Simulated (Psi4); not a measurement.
# Ge2H6 (digermane) at B3LYP/6-31G(d) (spherical functions)

What is the vertical singlet–triplet gap of Ge2H6 (digermane) at B3LYP/6-31G* (spherical functions)? The job is set up through a Python script.

The results are computed with Psi4 1.11.

3 further runs of the same task are left out: 1 that didn't finish, 2 set aside as unsound or not needed.

### 1 The structure to begin with

Ge2H6: 8 atoms, total charge 0, spin state singlet. As SMILES, `[GeH3][GeH3]`. The coordinates come from a PBE0-D4/def2-TZVP relaxation.

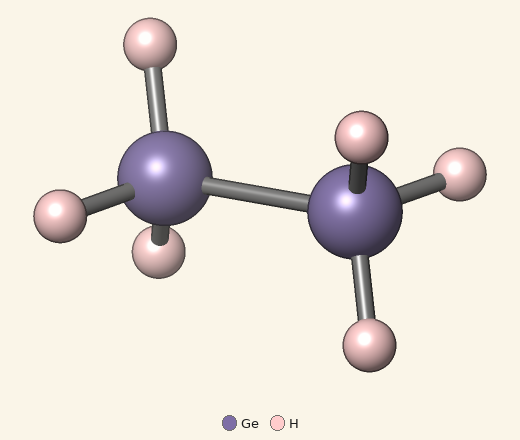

The structure, seen from a chosen angle (germanium purple, hydrogen pink).

### 2 Energy and gradient at B3LYP/6-31G(d) (spherical functions)

Contents of ge2h6.py:

```python
import psi4

psi4.set_memory(2200000000)
psi4.set_num_threads(1)
psi4.set_output_file('psi4.out', False)

molecule = psi4.geometry("""
Ge
Ge 1 2.420084
H 1 1.537253 2 110.33301
H 1 1.537267 3 108.59568 2 -121.04046
H 1 1.537259 3 108.59615 4 -117.9175
H 2 1.537262 1 110.33334 3 179.66722
H 2 1.537261 6 108.59582 1 121.04032
H 2 1.537257 7 108.59605 6 -117.9175
units angstrom
symmetry c1
""")

psi4.set_options({
    'basis': '6-31G*',
    'reference': 'rks',
    'puream': True,
    'e_convergence': 1e-09,
    'd_convergence': 1e-08,
    'scf_type': 'pk',
    'dft_radial_points': 99,
    'dft_spherical_points': 590,
})

e_tot, wfn = psi4.gradient('b3lyp', return_wfn=True)
psi4.oeprop(wfn, 'DIPOLE', 'LOWDIN_CHARGES', 'MULLIKEN_CHARGES')
print('gradient / Eh bohr^-1')
print(e_tot.np.round(6))
print(f'energy = {wfn.energy():.10f} Eh')
```

Launch:

```sh
python ge2h6.py
```

psi4.out:

```text
[...]
  Running in c1 symmetry.
[...]
  Nuclear repulsion =  323.373971152573972
[...]
  Multiplicity = 1
[...]
  Nalpha       = 35
  Nbeta        = 35
[...]
    Number of basis functions: 76
[...]
   @RKS iter   1: -4154.29112893165984   -3.74180e+00   4.97194e-02 ADIIS/DIIS
[...]
   @RKS iter  10: -4157.12379994091771   -4.54747e-12   4.30043e-10 DIIS
[...]
    Orbital Energies [Eh]
    ---------------------
    Doubly Occupied:
       1A   -398.728046     2A   -398.728023     3A    -49.807089
       4A    -49.807049     5A    -44.330612     6A    -44.330581
       7A    -44.330314     8A    -44.330314     9A    -44.330310
      10A    -44.330310    11A     -6.236152    12A     -6.236116
      13A     -4.406737    14A     -4.406367    15A     -4.406293
      16A     -4.406293    17A     -4.406260    18A     -4.406260
      19A     -1.213558    20A     -1.211320    21A     -1.211320
      22A     -1.210125    23A     -1.210125    24A     -1.208297
      25A     -1.208297    26A     -1.206569    27A     -1.206569
      28A     -1.205160    29A     -0.585938    30A     -0.522722
      31A     -0.357624    32A     -0.357623    33A     -0.332683
      34A     -0.332681    35A     -0.288988
[...]
  @RKS Final Energy: -4157.12379994091771
   => Energetics <=
    Nuclear Repulsion Energy =            323.3739711525739722
    One-Electron Energy =               -6436.7120170839480124
    Two-Electron Energy =                2085.1765795927103682
    DFT Exchange-Correlation Energy =    -128.9623336022538922
    Empirical Dispersion Energy =           0.0000000000000000
    VV10 Nonlocal Energy =                  0.0000000000000000
    Total Energy =                      -4157.1237999409177064
[...]
  -Total Gradient:
     Atom            X                  Y                   Z
    ------   -----------------  -----------------  -----------------
       1       -0.000003204597     0.000003143748     0.001062139327
       2        0.000002057135     0.000000720907    -0.001062222569
       3       -0.000002942745    -0.002804988357     0.001638646136
       4       -0.002424318794     0.001403427789     0.001637529741
       5        0.002429038853     0.001399079231     0.001637747633
       6        0.000012726613     0.002802140624    -0.001637529943
       7        0.002421105450    -0.001412740822    -0.001638341433
       8       -0.002434527822    -0.001390887917    -0.001638004489
[...]
 Multipole Moments:
 ------------------------------------------------------------------------------------
     Multipole            Electronic (a.u.)      Nuclear  (a.u.)        Total (a.u.)
 ------------------------------------------------------------------------------------
 L = 1.  Multiply by 2.5417464519 to convert [e a0] to [Debye]
 Dipole X            :         -0.0000019            0.0000001           -0.0000018
 Dipole Y            :          0.0000048            0.0000004            0.0000051
 Dipole Z            :          0.0000001           -0.0000002           -0.0000001
 Magnitude           :                                                    0.0000054
[...]
  Mulliken Charges: (a.u.)
   Center  Symbol    Alpha    Beta     Spin     Total
       1    GE    16.05397 16.05397  0.00000 -0.10794
       2    GE    16.05397 16.05397  0.00000 -0.10794
       3     H     0.48201  0.48201  0.00000  0.03598
       4     H     0.48201  0.48201  0.00000  0.03598
       5     H     0.48201  0.48201  0.00000  0.03598
       6     H     0.48201  0.48201  0.00000  0.03598
       7     H     0.48201  0.48201  0.00000  0.03598
       8     H     0.48201  0.48201  0.00000  0.03598
   Total alpha = 35.00000, Total beta = 35.00000, Total charge = -0.00000
[...]
```

On the terminal:

```text
gradient / Eh bohr^-1
[[-3.000e-06  3.000e-06  1.062e-03]
 [ 2.000e-06  1.000e-06 -1.062e-03]
 [-3.000e-06 -2.805e-03  1.639e-03]
 [-2.424e-03  1.403e-03  1.638e-03]
 [ 2.429e-03  1.399e-03  1.638e-03]
 [ 1.300e-05  2.802e-03 -1.638e-03]
 [ 2.421e-03 -1.413e-03 -1.638e-03]
 [-2.435e-03 -1.391e-03 -1.638e-03]]
energy = -4157.1237999409 Eh
```

It took 28 s on 1 thread of Intel Xeon Platinum 8259CL at 2.50GHz (Skylake/Cascade Lake), shared host; peak memory 0.98 GiB.

### 3 The triplet: the energy at UB3LYP/6-31G(d) (spherical functions)

Contents of ge2h6.py:

```python
import psi4

psi4.set_memory('2200 MB')
psi4.set_num_threads(1)
psi4.core.set_output_file('output.dat', False)

molecule = psi4.geometry("""
0 3
Ge    -1.07553762     0.53273269    -1.94632342
Ge     1.07553762    -0.53273269     1.94632342
H     -0.68130296    -1.55945869    -3.92275018
H     -3.92584933     0.83586366    -1.47415645
H     -0.04386054     3.02728456    -3.01957448
H      0.69434207     1.56677193     3.91757233
H      3.92365725    -0.85124603     1.47113289
H      0.03301352    -3.01921543     3.02777589
units bohr
symmetry c1
no_reorient
no_com
""")

psi4.set_options({
    'basis': '6-31G*',
    'reference': 'uks',
    'puream': True,
    'e_convergence': 1e-09,
    'd_convergence': 1e-08,
    'scf_type': 'pk',
    'dft_radial_points': 99,
    'dft_spherical_points': 590,
    'maxiter': 100,
})

e_tot, wfn = psi4.energy("B3LYP", return_wfn=True)
psi4.oeprop(wfn, "LOWDIN_CHARGES", "MULLIKEN_CHARGES", "WIBERG_LOWDIN_INDICES")
print(f'total energy {e_tot:.8f} hartree = {e_tot * 27.211386:.5f} eV')
```

Launch:

```sh
python ge2h6.py
```

output.dat:

```text
[...]
  Running in c1 symmetry.
[...]
  Nuclear repulsion =  323.373940801592084
[...]
  Multiplicity = 3
[...]
  Nalpha       = 36
  Nbeta        = 34
[...]
    Number of basis functions: 76
[...]
   @UKS iter   1: -4153.85919023916722   -3.30986e+00   5.00984e-02 ADIIS/DIIS
[...]
   @UKS iter  15: -4156.88721357410304   -2.72848e-12   9.15414e-09 DIIS
[...]
   @S^2 Observed:                2.001689997E+00
[...]
    Orbital Energies [Eh]
    ---------------------
    Alpha Occupied:
       1A   -398.750449     2A   -398.750427     3A    -49.830762
       4A    -49.830722     5A    -44.356042     6A    -44.356012
       7A    -44.352922     8A    -44.352922     9A    -44.352918
      10A    -44.352918    11A     -6.261058    12A     -6.261022
      13A     -4.436897    14A     -4.436531    15A     -4.428099
      16A     -4.428098    17A     -4.428077    18A     -4.428077
      19A     -1.244445    20A     -1.238247    21A     -1.238247
      22A     -1.234885    23A     -1.234884    24A     -1.234884
      25A     -1.230159    26A     -1.230159    27A     -1.229935
      28A     -1.229935    29A     -0.629931    30A     -0.553149
      31A     -0.384026    32A     -0.384026    33A     -0.356786
      34A     -0.356786    35A     -0.345176    36A     -0.068503
[...]
  @UKS Final Energy: -4156.88721357410304
   => Energetics <=
    Nuclear Repulsion Energy =            323.3739408015920844
    One-Electron Energy =               -6434.8790696838150325
    Two-Electron Energy =                2083.5529920557814876
    DFT Exchange-Correlation Energy =    -128.9350767476614408
    Empirical Dispersion Energy =           0.0000000000000000
    VV10 Nonlocal Energy =                  0.0000000000000000
    Total Energy =                      -4156.8872135741030434
[...]
 Multipole Moments:
 ------------------------------------------------------------------------------------
     Multipole            Electronic (a.u.)      Nuclear  (a.u.)        Total (a.u.)
 ------------------------------------------------------------------------------------
 L = 1.  Multiply by 2.5417464519 to convert [e a0] to [Debye]
 Dipole X            :          0.0000033            0.0000000            0.0000033
 Dipole Y            :         -0.0000033           -0.0000000           -0.0000033
 Dipole Z            :         -0.0000023            0.0000000           -0.0000023
 Magnitude           :                                                    0.0000052
[...]
  Mulliken Charges: (a.u.)
   Center  Symbol    Alpha    Beta     Spin     Total
       1    GE    16.53042 15.67781  0.85261 -0.20823
       2    GE    16.53042 15.67781  0.85261 -0.20823
       3     H     0.48986  0.44073  0.04913  0.06941
       4     H     0.48986  0.44073  0.04913  0.06941
       5     H     0.48986  0.44073  0.04913  0.06941
       6     H     0.48986  0.44073  0.04913  0.06941
       7     H     0.48986  0.44073  0.04912  0.06941
       8     H     0.48986  0.44073  0.04913  0.06941
   Total alpha = 36.00000, Total beta = 34.00000, Total charge = -0.00000
[...]
```

On the terminal:

```text
total energy -4156.88721357 hartree = -113114.66253 eV
```

It took 31 s on 1 thread of Intel Xeon Platinum 8259CL at 2.50GHz (Skylake/Cascade Lake), shared host; peak memory 0.98 GiB.

### 4 Results

At B3LYP/6-31G* (spherical functions):

| quantity | value |
| --- | --- |
| singlet: total energy | -4157.12380 Eh |
| singlet: dipole moment | 0.00 D |
| singlet: HOMO energy | -7.86 eV |
| singlet: LUMO energy | 0.16 eV |
| singlet: HOMO–LUMO gap | 8.02 eV |
| singlet: largest force on an atom | 0.167 eV/Å |
| triplet: total energy | -4156.88721 Eh |
| triplet: dipole moment | 0.00 D |
| triplet: HOMO energy (highest over α and β) | -1.86 eV |
| triplet: ⟨S²⟩ | 2.002 |
| vertical energy of the triplet above the singlet | 6.438 eV |

In words: At this shape the triplet lies 6.44 eV (148 kcal/mol) above the singlet.
